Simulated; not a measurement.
# A hypothetical structure for SrTiP2, part 2 of 2

This structure for SrTiP2 is made up. Its elements were placed in a known structure type with a cell scaled to their sizes. What cell does the guess relax to, and how far off was it?

DFT, r2SCAN, plane-wave PAW, files of the set soft_1, scalar-relativistic, no spin, cell and ions relaxed at zero pressure; PAW set soft_1 (the session's first sound run).

So far: The structure; Relaxing cell and atoms. The relaxed cell has a = 6.974, c = 8.448 Å (conventional setting).

**3. Electronic structure of the relaxed cell**

With the geometry fixed, one more self-consistent run, with a narrower smearing and the mesh shown in its input, gives the bands, and its pressure, and its forces where symmetry allows any, show how far the geometry depends on these settings.

This step: DFT, r2SCAN, plane-wave PAW, files of the set soft_1, scalar-relativistic, no spin, bands and density of states at the relaxed cell; PAW set soft_1.

input.yaml

```yaml
crystal:
  lattice:
    - [-3.4871802715, 3.4871802715, 4.2238925234]
    - [3.4871802715, -3.4871802715, 4.2238925234]
    - [3.4871802715, 3.4871802715, -4.2238925234]
  atoms:
    - { symbol: Sr, position: [0.75, 0.25, 0.5] }
    - { symbol: Sr, position: [0.0, 0.0, 0.0] }
    - { symbol: Ti, position: [0.25, 0.75, 0.5] }
    - { symbol: Ti, position: [0.5, 0.5, 0.0] }
    - { symbol: P, position: [0.2001968396, 0.625, 0.0751968396] }
    - { symbol: P, position: [0.5498031604, 0.125, 0.9248031604] }
    - { symbol: P, position: [0.875, 0.7998031604, 0.4248031604] }
    - { symbol: P, position: [0.375, 0.4501968396, 0.5751968396] }
kpoints:
  mp_grid: { grid: [6, 6, 6] }
  band_path:
    path:
      - [[0.0, 0.0, 0.0], [0.0, 0.0, 0.5], [-0.3407949, 0.3407949, 0.5], [-0.42039745, 0.42039745, 0.42039745], [0.0, 0.0, 0.0], [0.5, 0.5, -0.5], [0.42039745, 0.57960255, -0.42039745], [0.0, 0.5, 0.0], [0.25, 0.25, 0.25], [0.5, 0.5, -0.3407949], [0.5, 0.5, -0.5]]
      - [[0.0, 0.0, 0.5], [0.25, 0.25, 0.25]]
    npoints: 7
scf:
  occupations: { method: fermi_dirac, width: 0.03 }
  n_extra_bands: 12
hamiltonian:
  xc: r2scan
  pseudopotentials: { kind: paw, paw: { folder: soft_1 } }
output:
  forces: true
  stress: true
  write_bands: true
  dos: { projected: true }
  write_density: true
  write_potential: true
  elf: true
  volumetric_format: npy
```

The run is started by

```console
> dft run input.yaml --threads 4 --pin off --max-ram 10240MiB --backend cpu --events-out ev --progress --plain --runs-dir out
```

Numbers of over 12 decimals in the logs are rounded to 6 here.

What it wrote:

```text
[...]
Crystal: 8 atoms, lattice volume = 205.457 Å³
Basis set: ecut = 500 eV, 5199 PW (Γ), exchange–correlation on 192×192×192 points (64 copies of the dense FFT grid, shifted against one another)
Bands: 44, of which v1, the nominal top of the filled ones, is band 32 counted from 1 (31 counted from 0)
Symmetry: 8 space group operations
[...]
k-points: 30 of 216 (time reversal used)
[...]
SCF iter   1: F=—  HF=-15164.282554 eV  |F-HF|=—  |Δ(HF+E_count)|=         —  Δρ=5.45e-2  dr2=8.83e0  dr2_τ=3.35e-1  ethr=3.10e-3  ⟨swp⟩=10.4  Hψ=7497  notcnv=0
[...]
SCF iter   9: F=-15163.653594 eV  HF=-15163.653594 eV  |F-HF|=1.69e-8  |Δ(HF+E_count)|=   9.68e-9  Δρ=3.04e-6  dr2=2.94e-8  dr2_τ=1.07e-9  ethr=1.56e-10  ⟨swp⟩=22.6  Hψ=13318  notcnv=0
SCF 1 converged in 9 iterations: F = -15163.653594 eV  dr2 = 2.94e-8
[...]
NSCF: frozen V_eff on 79 k-points
SCF converged after 9 iterations
Free energy (F): -15163.653594 eV
[...]
Internal energy: -15163.653594 eV  (E = F + TS)
E sigma→0 (E₀):  -15163.653594 eV
Entropy (-TS):   -0.000000 eV (-0.000 meV/atom)
Fermi energy:    7.072762 eV
[...]
--- Forces (eV/Å), atoms counted from 1 ---
  atom   1  Sr     0.00000000     0.00000000     0.00000000
  atom   2  Sr     0.00000000     0.00000000     0.00000000
  atom   3  Ti    -0.00000000    -0.00000000     0.00000000
  atom   4  Ti    -0.00000000     0.00000000     0.00000000
  atom   5  P     -0.00000000    -0.00548961    -0.00000000
  atom   6  P     -0.00000000     0.00548961     0.00000000
  atom   7  P      0.00548961    -0.00000000     0.00000000
  atom   8  P     -0.00548961     0.00000000    -0.00000000
  max |Σ_I F_I| component: 2.34e-17 eV/Å
--- Stress (GPa, compression-positive) ---
        0.031333       0.000000       0.000000
        0.000000       0.031333       0.000000
        0.000000       0.000000       0.013822
  P = ⅓ Tr σ = 0.0255 GPa (0.255 kbar)
--- Band table (eV; the first three rows and the last of 30) ---
  k-point 0: bands = [... 28 lower, 5.1661, 5.3218, 5.9116, 5.9116, 7.6297, 7.7223, 8.0226, 8.0492, ... 8 higher]
  k-point 1: bands = [... 28 lower, 5.1269, 5.5877, 5.7531, 6.0450, 7.5782, 7.6971, 7.9366, 7.9847, ... 8 higher]
  k-point 2: bands = [... 28 lower, 5.2580, 5.6482, 5.7393, 6.0338, 7.6910, 7.7815, 7.9854, 8.3859, ... 8 higher]
  k-point 29: bands = [... 28 lower, 5.5037, 5.5037, 6.6301, 6.6301, 7.7255, 7.7255, 8.1762, 8.1762, ... 8 higher]
```

Wall time 33 s (4 threads of Arm Neoverse V1, shared host); peak memory 1.2 GiB.

Numbers from this step:

* Fermi energy: 7.073 eV
* pressure: 0.02550 GPa

From bands.tsv. Electronic bands along the path, in eV, zero at the valence top; v1 is the highest filled band, c1 the lowest empty one:

| point | v4 | v3 | v2 | v1 | c1 | c2 | c3 | c4 |
| --- | --- | --- | --- | --- | --- | --- | --- | --- |
| Γ | -1.47 | -1.31 | -0.72 | -0.72 | 0.99 | 1.09 | 1.39 | 1.41 |
| X | -1.16 | -1.16 | -0.80 | -0.80 | 1.16 | 1.16 | 1.76 | 1.76 |
| Y | -1.13 | -1.13 | -0.27 | -0.27 | 1.30 | 1.30 | 1.46 | 1.46 |
| S | -1.14 | -1.12 | -0.30 | 0.00 | 1.09 | 1.35 | 1.43 | 1.57 |
| Γ | -1.47 | -1.31 | -0.72 | -0.72 | 0.99 | 1.09 | 1.39 | 1.41 |
| Z | -1.13 | -1.13 | -0.01 | -0.01 | 1.09 | 1.09 | 1.54 | 1.54 |
| S1 | -1.14 | -1.12 | -0.30 | 0.00 | 1.09 | 1.35 | 1.43 | 1.57 |
| N | -1.30 | -1.04 | -0.71 | -0.53 | 0.95 | 1.14 | 1.46 | 1.60 |
| P | -1.23 | -1.23 | -1.00 | -1.00 | 1.37 | 1.37 | 1.61 | 1.61 |
| Y1 | -1.13 | -1.13 | -0.27 | -0.27 | 1.30 | 1.30 | 1.46 | 1.46 |
| Z | -1.13 | -1.13 | -0.01 | -0.01 | 1.09 | 1.09 | 1.54 | 1.54 |
| jump to X | -1.16 | -1.16 | -0.80 | -0.80 | 1.16 | 1.16 | 1.76 | 1.76 |
| P | -1.23 | -1.23 | -1.00 | -1.00 | 1.37 | 1.37 | 1.61 | 1.61 |

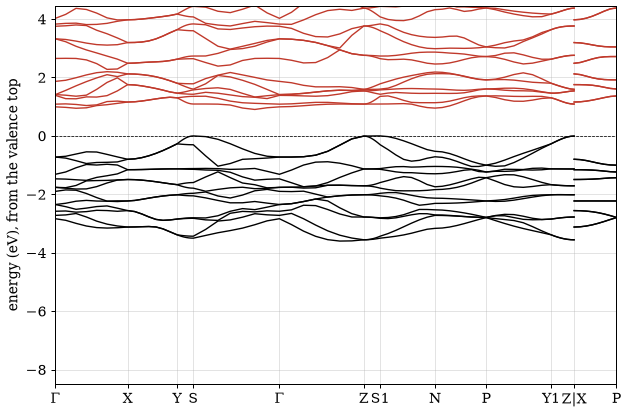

Electronic bands along the path; lines of filled and empty bands in two colours.

Counts of states for the cell as run, both spins, by energy window (eV from the valence-band top): Near the top, bands beyond those computed are missing, so counts there can be too low.

```
from  to  total
  -8  -7   0.00
  -7  -6   0.00
  -6  -5   0.00
  -5  -4   0.00
  -4  -3   2.50
  -3  -2   9.26
  -2  -1   8.18
  -1   0   4.06
   0   1   0.23
   1   2   9.57
   2   3   5.98
   3   4   4.86
   4   5   3.36
```

A further 40.0 states lie below the table's range.

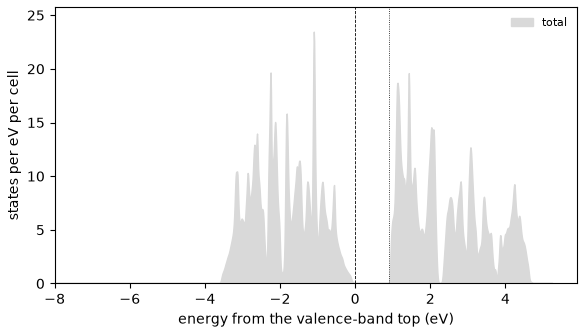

Total density of states, smoothed over about 0.04 eV. The dotted line marks the lowest empty level found on the path.

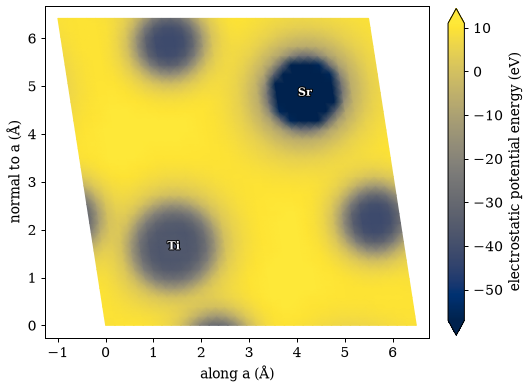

Electrostatic potential energy in the ab plane of the cell as run, not the conventional one, at fractional z = 0.000, with atoms of Sr and Ti within 0.2 Å of it. With pseudopotentials it is smooth inside the atoms' cores, unlike the true potential. The map starts off the cell's origin, so that atoms lie inside it.

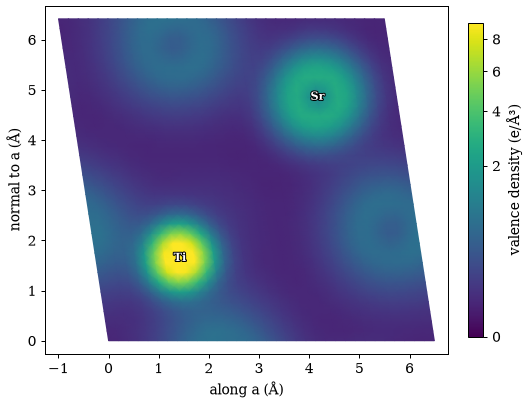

Valence density in the ab plane of the cell as run, not the conventional one, at fractional z = 0.000, with atoms of Sr and Ti within 0.2 Å of it. It is the smooth field of the valence electrons, not physical close to the nuclei. The map starts off the cell's origin, so that atoms lie inside it. The colour scale is stretched toward low values.

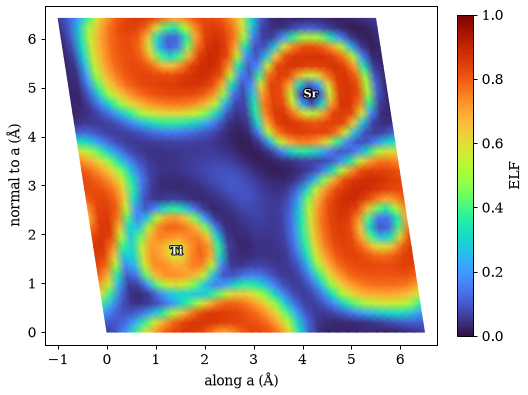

ELF in the ab plane of the cell as run, not the conventional one, at fractional z = 0.000, with atoms of Sr and Ti within 0.2 Å of it. It is the smooth field of the valence electrons, not physical close to the nuclei. The map starts off the cell's origin, so that atoms lie inside it.

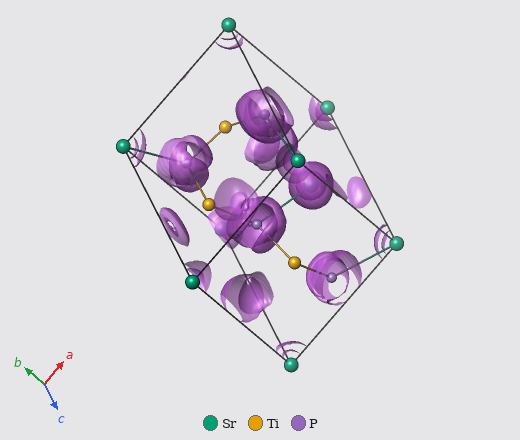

Surface of ELF = 0.82. Drawn on the cell as run, not the conventional one. Bonds to atoms that aren't drawn are left out.

**4. Summary of results**

```
space group, relaxed : I-42d
conventional cell    : a = 6.974, b = 6.974, c = 8.448 Å; α = 90.0°, β = 90.0°, γ = 90.0°
volume per atom      : 25.68 Å³ (guess 29.01)
```

In words: SrTiP2 relaxes to I-42d with a = 6.974, b = 6.974 and c = 8.448 Å. The guessed volume was 13 % too large. The space group I-42d was held in the relaxation, so the end point is a stationary structure within it and may be a saddle against distortions or other arrangements. It has an indirect Kohn–Sham gap of 0.91 eV, which semilocal functionals understate. On the 6×6×6 mesh with the narrower smearing (relaxed on 6×6×6) the largest force component is 0.005 eV/Å and the largest stress component is 0.031 GPa, within the relaxation's thresholds of 0.015 eV/Å and 0.05 GPa. The cutoff wasn't tested. A vector of the cell changed its length by 13 %, more than the volume shows. No dispersion term is used, so weakly bound directions may come out too long. The runs have no spin, and magnetism wasn't tested. Nothing here tests whether the compound is stable against decomposition.

[Logs are printed without paths, hosts, clocks, repeated set-up lines and the standing remarks that a program may print on its own settings, such as how far it seeks lower states.]

[Hosts, paths, dates, database ids (printed as entryN), source tags and the programs' standing remarks are cut or masked in the printed files.]
